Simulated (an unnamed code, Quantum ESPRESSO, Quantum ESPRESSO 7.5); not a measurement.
# Evanescent states of CaSe, rock salt type, lattice constant set to 5.96 Å

Wanted: the complex band structure of CaSe, rock salt type, lattice constant set to 5.96 Å, as for a tunnel barrier.

Calculated with Quantum ESPRESSO 7.5; plane-wave DFT, PBE, SG15 norm-conserving pseudopotentials (cross-check by the unnamed code with PAW datasets).

The structure was built from a prototype and need not be the compound's stable phase.

## Step 1: Set-up

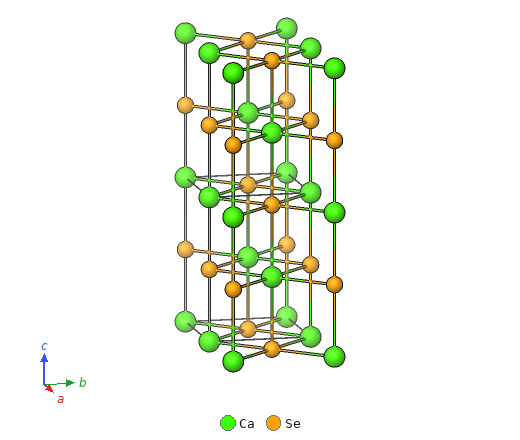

The cell as given, from the side, with the c axis up (calcium green, selenium orange). 2×1×2 cells are drawn. Some periodic images of atoms are drawn too.

## Step 2: Ground state

pwcond needs a cell whose third axis lies along the current and stands perpendicular to the other two.

The input, scf.in:

```
&control
  prefix = 'scf'
  outdir = './out'
  pseudo_dir = './pseudo'
  calculation = 'scf'
  tprnfor = .true.
/
&system
  ibrav = 0
  nat = 4
  ntyp = 2
  ecutwfc = 60
  ecutrho = 240
  occupations = 'fixed'
  nbnd = 20
/
&electrons
  conv_thr = 1e-09
  mixing_beta = 0.6
  electron_maxstep = 120
/
ATOMIC_SPECIES
  Ca  40.0780  Ca_ONCV_PBE-1.2.upf
  Se  78.9710  Se_ONCV_PBE-1.2.upf
CELL_PARAMETERS angstrom
  4.21435641587182 0.00000000000000 0.00000000000000
  0.00000000000000 4.21435641587182 0.00000000000000
  0.00000000000000 0.00000000000000 5.96000000000000
ATOMIC_POSITIONS crystal
  Ca  0.000000000000 0.000000000000 0.000000000000
  Se  0.500000000000 0.500000000000 0.000000000000
  Ca  0.500000000000 0.500000000000 0.500000000000
  Se  0.000000000000 0.000000000000 0.500000000000
K_POINTS automatic
  6 6 6 0 0 0
```

On the command line:

```
OMP_NUM_THREADS=1 mpirun -n 2 pw.x -nk 2 -in scf.in > scf.out
```

What it wrote:

```text
Program PWSCF v.7.5 starts
[citation notice left out]

     Parallel version (MPI & OpenMP), running on       2 processor cores
     Number of MPI processes:                 2
     Threads/MPI process:                     1

     MPI processes distributed on     1 nodes
[...]
Current dimensions of program PWSCF are:
     Max number of different atomic species (ntypx) = 10
     Max number of k-points (npk) =  40000
     Max angular momentum in pseudopotentials (lmaxx) =  4
     Found identity + ( -0.5000 -0.5000 -0.5000) symmetry
     This is a supercell, fractional translations are disabled
     Message from routine setup:
     using ibrav=0 with symmetry is DISCOURAGED, use correct ibrav instead

     K-points division:     npool     =       2
     Subspace diagonalization in iterative solution of the eigenvalue problem:
     a serial algorithm will be used

     G-vector sticks info
     --------------------
     sticks:   dense  smooth     PW     G-vecs:    dense   smooth      PW
     Sum        1201    1201    349                44823    44823    7067

     Using Slab Decomposition

     bravais-lattice index     =            0
     lattice parameter (alat)  =       7.9640  a.u.
     unit-cell volume          =     714.3407 (a.u.)^3
     number of atoms/cell      =            4
     number of atomic types    =            2
     number of electrons       =        32.00
     number of Kohn-Sham states=           20
     kinetic-energy cutoff     =      60.0000  Ry
     charge density cutoff     =     240.0000  Ry
     scf convergence threshold =      1.0E-09
     mixing beta               =       0.6000
     number of iterations used =            8  plain     mixing
     Exchange-correlation= PBE
                           (   1   4   3   4   0   0   0)

     celldm(1)=   7.963979  celldm(2)=   0.000000  celldm(3)=   0.000000
     celldm(4)=   0.000000  celldm(5)=   0.000000  celldm(6)=   0.000000

     crystal axes: (cart. coord. in units of alat)
               a(1) = (   1.000000   0.000000   0.000000 )
               a(2) = (   0.000000   1.000000   0.000000 )
               a(3) = (   0.000000   0.000000   1.414214 )

     reciprocal axes: (cart. coord. in units 2 pi/alat)
               b(1) = (  1.000000  0.000000  0.000000 )
               b(2) = (  0.000000  1.000000  0.000000 )
               b(3) = (  0.000000  0.000000  0.707107 )

     PseudoPot. # 1 for Ca read from file:
     ./pseudo/Ca_ONCV_PBE-1.2.upf
     Pseudo is Norm-conserving, Zval = 10.0
     Generated using ONCVPSP code by D. R. Hamann
     Using radial grid of  602 points,  6 beta functions with:
                l(1) =   0
                l(2) =   0
                l(3) =   1
                l(4) =   1
                l(5) =   2
                l(6) =   2

     PseudoPot. # 2 for Se read from file:
     ./pseudo/Se_ONCV_PBE-1.2.upf
     Pseudo is Norm-conserving, Zval =  6.0
     Generated using ONCVPSP code by D. R. Hamann
     Using radial grid of  602 points,  6 beta functions with:
                l(1) =   0
                l(2) =   0
                l(3) =   1
                l(4) =   1
                l(5) =   2
                l(6) =   2

     atomic species   valence    mass     pseudopotential
     Ca               10.00    40.07800     Ca( 1.00)
     Se                6.00    78.97100     Se( 1.00)

     16 Sym. Ops., with inversion, found

   Cartesian axes

     site n.     atom                  positions (alat units)
         1        Ca     tau(   1) = (   0.0000000   0.0000000   0.0000000  )
         2        Se     tau(   2) = (   0.5000000   0.5000000   0.0000000  )
         3        Ca     tau(   3) = (   0.5000000   0.5000000   0.7071068  )
         4        Se     tau(   4) = (   0.0000000   0.0000000   0.7071068  )

     number of k points=    40
                       cart. coord. in units 2pi/alat
        k(    1) = (   0.0000000   0.0000000   0.0000000), wk =   0.0092593
        k(    2) = (   0.0000000   0.0000000   0.1178511), wk =   0.0185185
        k(    3) = (   0.0000000   0.0000000   0.2357023), wk =   0.0185185
        k(    4) = (   0.0000000   0.0000000  -0.3535534), wk =   0.0092593
        k(    5) = (   0.0000000   0.1666667   0.0000000), wk =   0.0370370
        k(    6) = (   0.0000000   0.1666667   0.1178511), wk =   0.0740741
        k(    7) = (   0.0000000   0.1666667   0.2357023), wk =   0.0740741
        k(    8) = (   0.0000000   0.1666667  -0.3535534), wk =   0.0370370
        k(    9) = (   0.0000000   0.3333333   0.0000000), wk =   0.0370370
        k(   10) = (   0.0000000   0.3333333   0.1178511), wk =   0.0740741
[...]
k(   40) = (  -0.5000000  -0.5000000  -0.3535534), wk =   0.0092593

     Dense  grid:    44823 G-vectors     FFT dimensions: (  40,  40,  60)

     Estimated max dynamical RAM per process >      78.11 MB

     Estimated total dynamical RAM >     145.28 MB

     Initial potential from superposition of free atoms

     starting charge      31.5563, renormalised to      32.0000
     Starting wfcs are random

     total cpu time spent up to now is        5.3 secs

     per-process dynamical memory:    64.3 Mb

     Self-consistent Calculation

     iteration #  1     ecut=    60.00 Ry     beta= 0.60
     Davidson diagonalization with overlap
     ethr =  1.00E-02,  avg # of iterations =  9.0

     Threshold (ethr) on eigenvalues was too large:
     Diagonalizing with lowered threshold

     Davidson diagonalization with overlap
     ethr =  3.82E-04,  avg # of iterations =  5.2

     total cpu time spent up to now is       41.5 secs

     total energy              =    -185.87517766 Ry
     estimated scf accuracy    <       0.11279953 Ry

     iteration #  2     ecut=    60.00 Ry     beta= 0.60
[...]
total energy              =    -185.90661191 Ry
     estimated scf accuracy    <       0.01388388 Ry

     iteration #  3     ecut=    60.00 Ry     beta= 0.60
[...]
total energy              =    -185.91002332 Ry
     estimated scf accuracy    <       0.00106526 Ry

     iteration #  4     ecut=    60.00 Ry     beta= 0.60
[...]
c_bands:  1 eigenvalues not converged
     c_bands:  3 eigenvalues not converged
     c_bands:  1 eigenvalues not converged
[...]
total energy              =    -185.91041011 Ry
     estimated scf accuracy    <       0.00026856 Ry

     iteration #  5     ecut=    60.00 Ry     beta= 0.60
[...]
c_bands:  2 eigenvalues not converged
[...]
total energy              =    -185.91045782 Ry
     estimated scf accuracy    <       0.00000583 Ry

     iteration #  6     ecut=    60.00 Ry     beta= 0.60
[...]
total energy              =    -185.91046894 Ry
     estimated scf accuracy    <       0.00000850 Ry

     iteration #  7     ecut=    60.00 Ry     beta= 0.60
[...]
total energy              =    -185.91046734 Ry
     estimated scf accuracy    <       0.00000317 Ry

     iteration #  8     ecut=    60.00 Ry     beta= 0.60
[...]
total energy              =    -185.91046830 Ry
     estimated scf accuracy    <       0.00000003 Ry

     iteration #  9     ecut=    60.00 Ry     beta= 0.60
[...]
total energy              =    -185.91046831 Ry
     estimated scf accuracy    <       0.00000004 Ry

     iteration # 10     ecut=    60.00 Ry     beta= 0.60
[...]
End of self-consistent calculation

          k = 0.0000 0.0000 0.0000 (  5519 PWs)   bands (ev):

   -34.0774 -34.0696 -15.1338 -15.0898 -15.0898 -15.0602 -15.0602 -15.0602
    -5.9311  -5.3794   3.3301   4.8837   4.8837   5.7990   5.7991   5.7991
     7.8647   9.0063   9.4945   9.4946

          k = 0.0000 0.0000 0.1179 (  5576 PWs)   bands (ev):

   -34.0769 -34.0701 -15.1304 -15.0878 -15.0878 -15.0666 -15.0621 -15.0621
    -5.8796  -5.3984   3.3235   4.9173   4.9173   5.2763   5.6891   5.6891
     7.9460   9.3402   9.3706   9.7437

          k = 0.0000 0.0000 0.2357 (  5608 PWs)   bands (ev):

   -34.0754 -34.0715 -15.1199 -15.0832 -15.0824 -15.0824 -15.0675 -15.0675
    -5.7472  -5.4655   3.4025   4.4039   5.0222   5.0222   5.4469   5.4469
     8.1817   8.9683   9.7719  10.2051

          k = 0.0000 0.0000-0.3536 (  5652 PWs)   bands (ev):

   -34.0735 -34.0735 -15.1031 -15.1031 -15.0749 -15.0749 -15.0749 -15.0749
    -5.5900  -5.5900   3.7390   3.7390   5.2033   5.2033   5.2033   5.2033
     8.5432   8.5432  10.1702  10.1710

          k = 0.0000 0.1667 0.0000 (  5603 PWs)   bands (ev):

   -34.0764 -34.0696 -15.1280 -15.1017 -15.0860 -15.0763 -15.0642 -15.0603
    -5.8296  -5.3419   3.4474   4.2637   4.7942   4.9462   5.5102   5.5687
     8.4983   9.5650   9.5694   9.6388

          k = 0.0000 0.1667 0.1179 (  5620 PWs)   bands (ev):

   -34.0759 -34.0701 -15.1293 -15.0957 -15.0859 -15.0842 -15.0620 -15.0619
    -5.7813  -5.3557   3.3673   4.3713   4.6391   4.8200   5.4276   5.4276
     8.5686   9.3897   9.8386   9.8386

[...]
highest occupied, lowest unoccupied level (ev):     5.7991    7.8646

!    total energy              =    -185.91046832 Ry
     estimated scf accuracy    <          4.8E-10 Ry

     The total energy is the sum of the following terms:
     one-electron contribution =     -62.43666965 Ry
     hartree contribution      =      39.43295402 Ry
     xc contribution           =     -28.95935926 Ry
     ewald contribution        =    -133.94739344 Ry

     convergence has been achieved in  10 iterations

     Forces acting on atoms (cartesian axes, Ry/au):

     atom    1 type  1   force =     0.00000000    0.00000000    0.00000000
     atom    2 type  2   force =     0.00000000    0.00000000    0.00000000
     atom    3 type  1   force =     0.00000000    0.00000000    0.00000000
     atom    4 type  2   force =     0.00000000    0.00000000    0.00000000

     Total force =     0.000000     Total SCF correction =     0.000000

[...]
=------------------------------------------------------------------------------=
   JOB DONE.
=------------------------------------------------------------------------------=
```

Run time: 2.6 min. Hardware: 2 MPI ranks of Arm Neoverse N1, shared host; peak memory 0.23 GiB.

Numbers from this step:

```
free energy                          : -2529.4408 eV
valence top, on the run's zero       : 5.799 eV
conduction bottom, on the run's zero : 7.865 eV
gap by band count                    : 2.066 eV
```

The run needed 10 iterations to bring the estimated error under 1e-09 Ry.

(Part 1 of 4 ends here.)

[Logs are printed without paths, hosts, clocks, repeated set-up lines and the standing remarks that a program may print on its own settings, such as how far it seeks lower states.]

[Hosts, paths, dates, database ids (printed as entryN), source tags and the programs' standing remarks are cut or masked in the printed files.]

[Maps of the electrostatic potential energy from the unnamed code leave out the sawtooth potential of an applied field or a dipole correction, so their vacuum need not be flat; planar profiles and work functions include it.]
